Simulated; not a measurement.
**AlN2: single-point calculation**

AlN2 (6 atoms in the cell), computed with DFT PBE, scalar-relativistic, plane waves, PAW, spin-polarised.

The structure was made by swapping elements on the sites of another compound; it need not be a known phase. It belongs to a series of runs on one base structure; here: Cr2B type (I4/mcm, No. 140). Figures and captions count atoms from 1; the log counts them from 0 in places.

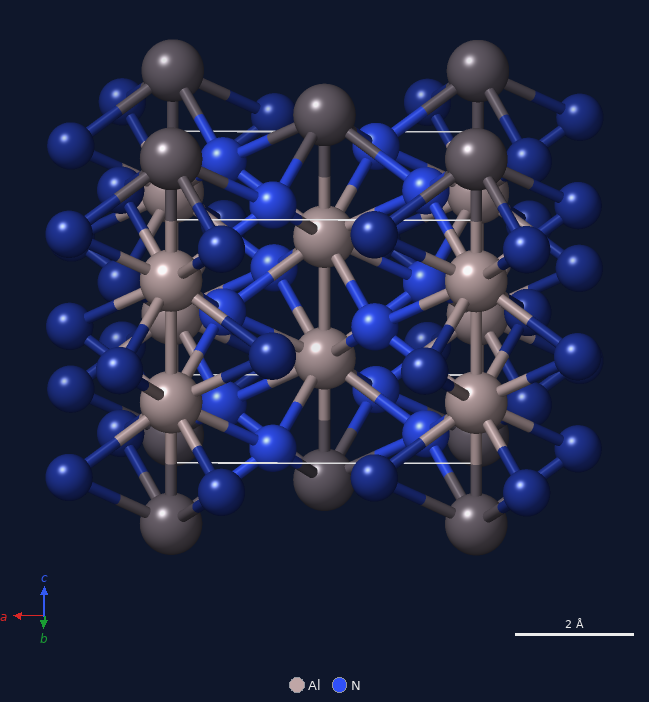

**Figure 1.** The structure as given in the input (ball-and-stick view of the cell 2 times as large as that of the calculation, set on its symmetry axes, seen at an oblique angle; neighbours outside the cell are drawn fainter). Near neighbours in the crystal (not all of them lie inside the picture): Al has 2 Al at 2.17 Å and 8 N at 2.23 Å; N has 4 Al at 2.23 Å.

The input
```yaml
crystal:
  lattice:
    - [-2.6082142105, 2.6082142105, 2.171080527]
    - [2.6082142105, -2.6082142105, 2.171080527]
    - [2.6082142105, 2.6082142105, -2.171080527]
  atoms:
    - { symbol: Al, position: [0.25, 0.25, 0.0] }
    - { symbol: Al, position: [0.75, 0.75, 0.0] }
    - { symbol: "N", position: [0.667, 0.167, 0.834], spin: 1.0 }
    - { symbol: "N", position: [0.167, 0.333, 0.5], spin: 1.0 }
    - { symbol: "N", position: [0.333, 0.833, 0.166], spin: 1.0 }
    - { symbol: "N", position: [0.833, 0.667, 0.5], spin: 1.0 }
basis:
  ecutwfc: 420
kpoints:
  mp_grid: { grid: [6, 6, 6] }
hamiltonian:
  xc: pbe
scf:
  occupations: { method: gaussian, width: 0.1 }
  lower_state_search: "off"
output:
  forces: true
  stress: true
  eigenvalues: true
  populations: true
magnetization:
  spin_polarized: true
```

Hardware: 1 thread of Arm Neoverse V2, 24 GiB of memory available, shared host.

Launched with:
```bash
dft run input.yaml --threads 1 --pin off --max-ram 2560MiB --backend cpu --events-out ev --progress --plain --runs-dir out
```

The program's output
```
Engine: dft, aarch64-unknown-linux-gnu
Pseudopotentials: kind: paw
Pseudopotential: Al, paw, valence charge 3, recommended cutoff 420 eV (normal), Al.paw
Pseudopotential: N, paw, valence charge 5, recommended cutoff 420 eV (normal), N.paw
Functional definition: PBE
  parameter kappa = 0.804
  parameter beta = 0.06672455060314922
  exchange = pbe_x(kappa = kappa, mu = beta*pi^2/3)
  correlation = pbe_c(beta = beta)
Crystal: 6 atoms, lattice volume = 59.078 Å³
Basis set: ecut = 420 eV, 1167 PW (Γ), exchange–correlation on 60×60×60 points (8 copies of the dense FFT grid, shifted against one another)
Bands: 21, of which v1, the nominal top of the filled ones, is band 13 counted from 1 (12 counted from 0)
Symmetry: 16 space group operations
Space group: I4/mcm (ITA 140), of the structure as read, at distance tolerance 3.9e-5 Å
Magnetic group: BNS 140.541 (UNI 1201), of the structure as read, at distance tolerance 3.9e-5 Å
k-points: 30 of 216
Non-local potential: Al, projectors of the file, l = 0: 2, l = 1: 2, l = 2: 1
Non-local potential: N, projectors of the file, l = 0: 2, l = 1: 2, l = 2: 1
PAW form: soft (Blöchl's): semilocal exchange-correlation on the pseudo side does not see the compensation charge
PAW one-centre angular grid: Al, 110 points (default); XC on 64 Gauss nodes
PAW one-centre angular grid: N, 110 points (default); XC on 64 Gauss nodes
Initial density: superposition of atomic densities (chi_scale 0.1, normalization cell, long waves kept (reshape's long-wave potential 0.01 eV rms))
Starting moments: Σ|m| = 4 μB on 4 of 6 sites
Initial wavefunctions: pseudopotential atomic-orbital guess
Functional: x = pbe(κ = 0.804, μ = 0.2195149727645171), c = pbe(β = 0.06672455060314922)
SCF iter   1: F=—  HF=-2600.467749 eV  |F-HF|=—  |Δ(HF+E_count)|=         —  Δρ=4.73e-2 (↑2.73e-2 ↓4.73e-2)  dr2=1.22e0  dr2_m=3.76e-1  M=2.122 μB ∫|m|=2.262 μB  β_m=0.30  ethr=3.10e-3  ⟨swp⟩=6.2  Hψ=6709  notcnv=0
preconditioner: auto → Kerker (q_TF=auto, 2.379 Å⁻¹)  [metal: Δε(μ)=0.023 eV  Ē_g=11.328 eV  σ=0.100 eV  W_gap=0.13  n_scr=12 (ndim 8)  ℏωp=24.6 eV  f_vac=0.000  D(μ)=3.44/eV (n_scr^D=34)]
spin=Collinear: Kerker preconditioning applied to the charge; magnetization (m = ρ↑ − ρ↓) channel mixes plain (no charge-response kernel on spin).
SCF iter   2: F=—  HF=-2600.520494 eV  |F-HF|=—  |Δ(HF+E_count)|=   5.27e-2  Δρ=3.59e-2 (↑2.38e-2 ↓3.59e-2)  dr2=6.64e-1  dr2_m=2.64e-1  M=1.897 μB ∫|m|=2.028 μB  β_m=0.30  ethr=3.10e-3  ⟨swp⟩=1.5  Hψ=1769  notcnv=0  defer=4
SCF iter   3: F=—  HF=-2600.440160 eV  |F-HF|=—  |Δ(HF+E_count)|=   8.03e-2  Δρ=2.16e-2 (↑2.16e-2 ↓1.71e-2)  dr2=5.48e-2  dr2_m=1.86e-1  M=1.710 μB ∫|m|=1.828 μB  β_m=0.30  ethr=2.55e-3  ⟨swp⟩=3.0  Hψ=2247  notcnv=0  defer=8
SCF iter   4: F=—  HF=-2600.493804 eV  |F-HF|=—  |Δ(HF+E_count)|=   5.36e-2  Δρ=1.63e-2 (↑1.63e-2 ↓1.49e-2)  dr2=8.65e-3  dr2_m=1.29e-1  M=1.577 μB ∫|m|=1.683 μB  β_m=0.30  ethr=2.11e-4  ⟨swp⟩=1.6  Hψ=1668  notcnv=0  defer=120
SCF iter   5: F=—  HF=-2600.536036 eV  |F-HF|=—  |Δ(HF+E_count)|=   4.22e-2  Δρ=1.36e-2 (↑1.32e-2 ↓1.36e-2)  dr2=1.14e-3  dr2_m=9.65e-2  M=1.439 μB ∫|m|=1.536 μB  β_m=0.30  ethr=3.33e-5  ⟨swp⟩=2.1  Hψ=1937  notcnv=0  defer=120
SCF iter   6: F=—  HF=-2600.567544 eV  |F-HF|=—  |Δ(HF+E_count)|=   3.15e-2  Δρ=1.21e-2 (↑1.21e-2 ↓1.21e-2)  dr2=2.73e-4  dr2_m=7.90e-2  M=1.300 μB ∫|m|=1.389 μB  β_m=0.30  ethr=4.37e-6  ⟨swp⟩=2.1  Hψ=1946  notcnv=0  defer=120
SCF iter   7: F=—  HF=-2600.592224 eV  |F-HF|=—  |Δ(HF+E_count)|=   2.47e-2  Δρ=1.09e-2 (↑1.09e-2 ↓1.07e-2)  dr2=3.11e-4  dr2_m=6.29e-2  M=1.186 μB ∫|m|=1.268 μB  β_m=0.30  ethr=1.05e-6  ⟨swp⟩=2.0  Hψ=1925  notcnv=0  defer=120
SCF iter   8: F=—  HF=-2600.611317 eV  |F-HF|=—  |Δ(HF+E_count)|=   1.91e-2  Δρ=9.60e-3 (↑9.13e-3 ↓9.60e-3)  dr2=2.16e-4  dr2_m=4.74e-2  M=1.099 μB ∫|m|=1.174 μB  β_m=0.30  ethr=1.05e-6  ⟨swp⟩=2.5  Hψ=2155  notcnv=0  defer=120
SCF iter   9: F=—  HF=-2600.625570 eV  |F-HF|=—  |Δ(HF+E_count)|=   1.43e-2  Δρ=8.28e-3 (↑8.28e-3 ↓8.13e-3)  dr2=5.58e-5  dr2_m=3.64e-2  M=1.023 μB ∫|m|=1.092 μB  β_m=0.30  ethr=8.30e-7  ⟨swp⟩=2.0  Hψ=1969  notcnv=0  defer=120
Mixer restart at iter 9: flushing history
spin-set hold released at iteration 9 (site moments contracting): the magnetisation degrees of freedom join the quasi-Newton model from the next iteration; the mixer history was flushed
SCF iter  10: F=—  HF=-2600.636412 eV  |F-HF|=—  |Δ(HF+E_count)|=   1.08e-2  Δρ=7.35e-3 (↑7.35e-3 ↓7.15e-3)  dr2=7.52e-5  dr2_m=2.85e-2  M=0.955 μB ∫|m|=1.017 μB  β_m=0.29  ethr=2.15e-7  ⟨swp⟩=3.5  Hψ=2519  notcnv=0  defer=120
SCF iter  11: F=—  HF=-2600.664326 eV  |F-HF|=—  |Δ(HF+E_count)|=   2.79e-2  Δρ=4.88e-3 (↑4.88e-3 ↓4.84e-3)  dr2=2.25e-5  dr2_m=1.28e-2  M=0.693 μB ∫|m|=0.736 μB  β_m=0.49  ethr=2.15e-7  ⟨swp⟩=3.0  Hψ=2733  notcnv=0  defer=120
SCF iter  12: F=—  HF=-2600.687144 eV  |F-HF|=—  |Δ(HF+E_count)|=   2.28e-2  Δρ=1.56e-3 (↑1.56e-3 ↓1.27e-3)  dr2=1.81e-4  dr2_m=1.04e-3  M=0.271 μB ∫|m|=0.282 μB  β_m=0.75  ethr=8.64e-8  ⟨swp⟩=4.6  Hψ=3702  notcnv=0  defer=122
SCF iter  13: F=—  HF=-2600.689117 eV  |F-HF|=—  |Δ(HF+E_count)|=   1.97e-3  Δρ=4.82e-4 (↑3.87e-4 ↓4.82e-4)  dr2=1.86e-5  dr2_m=8.90e-5  M=0.119 μB ∫|m|=0.122 μB  β_m=0.81  ethr=8.64e-8  ⟨swp⟩=3.0  Hψ=2894  notcnv=0  defer=118
SCF iter  14: F=—  HF=-2600.689301 eV  |F-HF|=—  |Δ(HF+E_count)|=   1.85e-4  Δρ=2.44e-4 (↑1.53e-4 ↓2.44e-4)  dr2=4.93e-6  dr2_m=1.97e-5  M=0.077 μB ∫|m|=0.079 μB  β_m=0.91  ethr=7.14e-8  ⟨swp⟩=3.4  Hψ=2469  notcnv=0  defer=120
SCF iter  15: F=—  HF=-2600.689354 eV  |F-HF|=—  |Δ(HF+E_count)|=   5.28e-5  Δρ=1.56e-4 (↑1.56e-4 ↓1.32e-4)  dr2=1.85e-6  dr2_m=1.07e-5  M=0.052 μB ∫|m|=0.054 μB  β_m=0.95  ethr=1.90e-8  ⟨swp⟩=3.2  Hψ=2376  notcnv=0  defer=121
SCF iter  16: F=—  HF=-2600.689381 eV  |F-HF|=—  |Δ(HF+E_count)|=   2.67e-5  Δρ=1.06e-4 (↑9.97e-5 ↓1.06e-4)  dr2=7.17e-8  dr2_m=5.67e-6  M=0.038 μB ∫|m|=0.040 μB  β_m=0.98  ethr=7.13e-9  ⟨swp⟩=2.9  Hψ=2188  notcnv=0  defer=121
SCF iter  17: F=—  HF=-2600.689411 eV  |F-HF|=—  |Δ(HF+E_count)|=   3.00e-5  Δρ=2.75e-5 (↑1.75e-5 ↓2.75e-5)  dr2=1.45e-7  dr2_m=2.50e-7  M=0.006 μB ∫|m|=0.006 μB  β_m=0.99  ethr=2.76e-10  ⟨swp⟩=11.4  Hψ=7645  notcnv=0
iter 18 did not close the SCF: its close was put off for a magnetic moment that had not settled (scf_convergence_deferred on its scf_iter line)
SCF iter  18: F=-2600.689412 eV  HF=-2600.689412 eV  |F-HF|=1.12e-8  |Δ(HF+E_count)|=   9.71e-7  Δρ=4.73e-6 (↑4.61e-6 ↓4.73e-6)  dr2=8.07e-9  dr2_m=1.03e-8  M=0.001 μB ∫|m|=0.001 μB  β_m=0.99  ethr=2.76e-10  ⟨swp⟩=3.0  Hψ=5571  notcnv=0
iter 19 did not close the SCF: its close was put off for a magnetic moment that had not settled (scf_convergence_deferred on its scf_iter line)
SCF iter  19: F=-2600.689412 eV  HF=-2600.689412 eV  |F-HF|=1.42e-10  |Δ(HF+E_count)|=   4.18e-8  Δρ=7.03e-7 (↑7.03e-7 ↓6.47e-7)  dr2=4.06e-10  dr2_m=1.71e-10  M=0.000 μB ∫|m|=0.000 μB  β_m=1.00  ethr=3.11e-11  ⟨swp⟩=1.6  Hψ=4117  notcnv=0
SCF iter  20: F=-2600.689412 eV  HF=-2600.689412 eV  |F-HF|=1.36e-12  |Δ(HF+E_count)|=  3.92e-10  Δρ=1.02e-7 (↑1.02e-7 ↓1.02e-7)  dr2=2.20e-11  dr2_m=9.16e-13  M=-0.000 μB ∫|m|=0.000 μB  ethr=1.56e-12  ⟨swp⟩=1.0  Hψ=3415  notcnv=0
WARN: the starting moments were not kept: the SCF closed with an absolute magnetisation of 1.4e-5 μB, where they sum to 4 μB in size (4 sites). That is at most 0.1 of that sum. Measured as dr2_m measures the in/out step, that magnetisation stands 4.8e-11 eV from none, at or under the dr2_threshold of 1.0e-7 eV: it is no larger than a step whose dr2_m would equal this threshold. The system may hold no moment; this SCF shows only that its start led to no more than that. To try another start: raise the starting moments (crystal.atoms[].spin, magnetization.per_species, magnetization.initial_magnetization, or on a non-collinear deck that types none of these the spinor_matrix: blocks that start its atoms; where the total moment is fixed, keep their sum and leave initial_magnetization as it is; typed ones take the place of any that the run laid by itself, positive ones on a crystal's lanthanoids without a Hubbard term where scf.initial_density.shell_occupations: [] is typed) or, if the notice of its spin-set hold's release reads "site moments contracting" or "site moments show no strong build", lengthen the hold (scf.mixing.spin_hold: { on: { confirm: 4 } }). Each may lead to a state that holds a moment. A second SCF, from the converged charge density, with the starting moments and any scf.initial_density.shell_occupations laid on it anew, would have followed, and was not run: the deck does not ask for one (magnetization.retry_lost_moments is false, the default). To let it run, set magnetization.retry_lost_moments: true and run the deck again, where that key's refused combinations let it; where memory then withholds it, that run's warning says so.
SCF 1 converged in 20 iterations: F = -2600.689412 eV  dr2 = 2.20e-11
  greatest PAW one-centre occupation: 0.835 electrons in one spin orbital (limit 2), on the N atom at site 4 (counted from 0), in its partial waves of l = 0
```

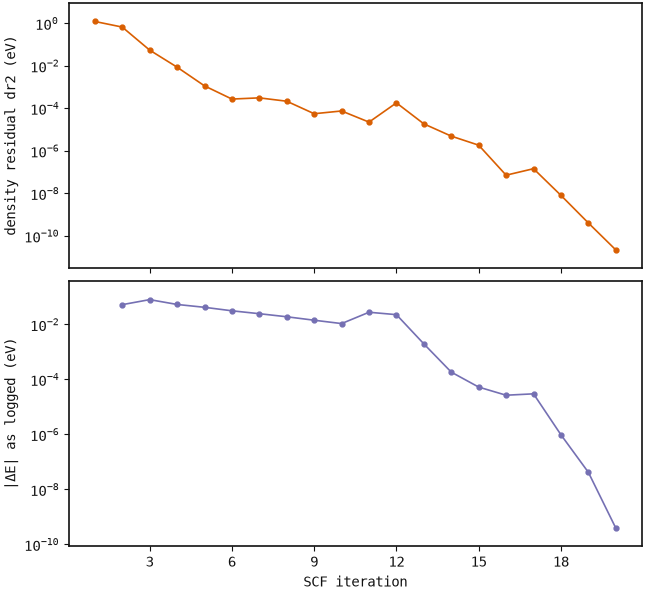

**Figure 2.** Convergence of the self-consistent field: density residual dr2 and size of the energy change against the SCF iteration. The residual falls unevenly and jumps up by a factor of two or more 2 times on the way down.

```
SCF converged after 20 iterations
Magnetization: -0.0000 μB (13.0000 up, 13.0000 down)
Absolute magnetization: 0.0000 μB (∫|ρ↑−ρ↓|, with the PAW one-centre terms)
Spin contamination: 0.0000 ħ² per cell (⟨S²⟩ above its minimum at these occupations)
Per-site moments (μB) at R_I (Å): [(1.4973615871568644e-7, 0.8955707173874999), (1.497361587421011e-7, 0.8955707173874999), (-3.0187457792588953e-6, 0.9181904607542978), (-3.018745779277178e-6, 0.9181904607542979), (-3.0187457793034264e-6, 0.9181904607542976), (-3.0187457792823277e-6, 0.9181904607542978)]
Free energy (F): -2600.689412 eV
Harris-Foulkes:  -2600.689412 eV  (|F-HF|=1.36e-12)
Internal energy: -2600.669571 eV  (E = F + TS)
E sigma→0 (E₀):  -2600.679491 eV
Entropy (-TS):   -0.019841 eV (-3.307 meV/atom)
Fermi energy:    7.510641 eV
--- Per-component energies (eV) ---
  E_band       = 29.921398
  E_kinetic    = 541.572587
  E_local      = -670.228893  (includes V_loc(G=0)·N_el)
  E_nonlocal   = 205.731913
  E_hartree    = 192.206195
  E_xc         = -313.223307
  E_vxc        = -354.600369  (∫ρ·V_xc dr)
  E_paw        = -1437.885219  (= ΣΔE_a)
  E_vpaw       = -76.966556  (= ΣTr[D̂ρ^β])
  E_aug_tail   = 0.000312  (compensation charges beyond the density's cutoff)
  E_ewald      = -1118.843159
  E_smearing   = -0.019841  (= −TS)
  E_closure    = 0.000000  (closes the sum)
  Σ components = -2600.689412   (vs F -2600.689412, Δ=0.00e0)
--- Forces (eV/Å), atoms counted from 1 ---
  atom   1  Al     0.00000000     0.00000000     0.00000000
  atom   2  Al     0.00000000     0.00000000     0.00000000
  atom   3  N      0.40719479     0.40719479     0.00000000
  atom   4  N     -0.40719479     0.40719479     0.00000000
  atom   5  N     -0.40719479    -0.40719479     0.00000000
  atom   6  N      0.40719479    -0.40719479     0.00000000
  max |Σ_I F_I| component: 5.55e-17 eV/Å
--- Stress (GPa, compression-positive) ---
      -37.026926       0.000000       0.000000
        0.000000     -37.026926       0.000000
        0.000000       0.000000      43.522258
  P = ⅓ Tr σ = -10.1772 GPa (-101.772 kbar)
--- Band table (eV; the first three rows and the last of 60) ---
  k-point 0 ↑: bands = ["-9.2135", "-5.1539", "-4.4155", "-4.4155", "2.2887", "2.5669", "2.5669", "3.8082", "3.8082", "4.1810", "4.2382", "6.1378", "6.6980", "8.5992", "8.5992", "8.9696", "9.2039", "11.1597", "15.2283", "17.8939", "17.8939"]
  k-point 1 ↑: bands = ["-8.9979", "-5.4483", "-4.5550", "-4.4609", "1.9981", "2.1555", "3.1624", "3.5277", "3.6572", "4.4828", "5.3485", "6.1499", "6.6132", "7.3911", "8.7300", "9.1363", "9.9654", "11.7532", "14.4858", "17.7215", "18.7177"]
  k-point 2 ↑: bands = ["-8.3736", "-6.3143", "-4.7546", "-4.5490", "1.7735", "2.4492", "3.1262", "3.3875", "3.7223", "4.7651", "5.5000", "5.9502", "7.4575", "7.5219", "8.6644", "8.8905", "10.6319", "13.2492", "13.2824", "17.3538", "18.3147"]
  k-point 29 ↓: bands = ["-6.6253", "-6.6253", "-5.6806", "-5.1259", "-1.6696", "1.2654", "4.0612", "4.5345", "4.5345", "5.7504", "6.7297", "7.2127", "8.0710", "8.0710", "8.2594", "8.2594", "11.5278", "13.4953", "16.8539", "16.8539", "17.3269"]
--- Löwdin populations: 6 sites ---
  site symbol       q [e]    m [muB]
     0     Al      2.0675     0.0000
     1     Al      2.0675     0.0000
     2      N      5.3998    -0.0000
     3      N      5.3998    -0.0000
     4      N      5.3998    -0.0000
     5      N      5.3998    -0.0000
  spilling = 0.010217 (of n_electrons = 26.000000)
```

File populations.tsv
```
# site	symbol	l	j	q_up	q_dn
# orbitals = lowdin
# n_electrons = 26.000000
# spilling = 0.010217
0	Al	0_3S	-	0.266514	0.266514
0	Al	1_3P	-	0.767255	0.767255
1	Al	0_3S	-	0.266514	0.266514
1	Al	1_3P	-	0.767255	0.767255
2	N	0_2S	-	0.853871	0.853871
2	N	1_2P	-	1.846038	1.846042
3	N	0_2S	-	0.853871	0.853871
3	N	1_2P	-	1.846038	1.846042
4	N	0_2S	-	0.853871	0.853871
4	N	1_2P	-	1.846038	1.846042
5	N	0_2S	-	0.853871	0.853871
5	N	1_2P	-	1.846038	1.846042
```

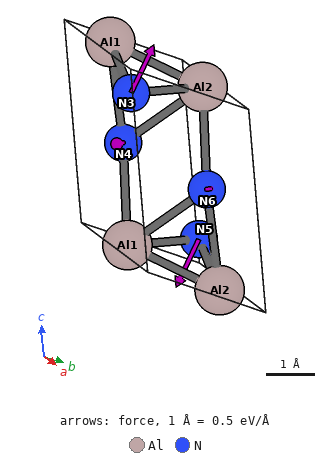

**Figure 3.** Forces on the atoms as pink arrows (ball-and-stick view of the cell of the calculation, seen slightly off an axis; atoms are numbered from 1 in the order of the input). The largest act on all 4 N atoms (0.58 eV/Å). The geometry is not a stationary point of this energy.

Summary

- outcome: converged
- space group (tolerance 0.01 Å): I4/mcm (140)
- electrons treated: 26
- free energy: −2600.6894 eV
- Fermi energy: 7.511 eV
- gap on the k-point mesh: none (metallic)
- net moment of the cell: 0.00 μB
- integrated absolute moment: 0.00 μB
- pressure: −10.18 GPa
- largest force (length of the vector): 0.576 eV/Å
- wall time: 9.4 s
- peak memory: 0.33 GiB

The program warns: some starting moments were not kept.
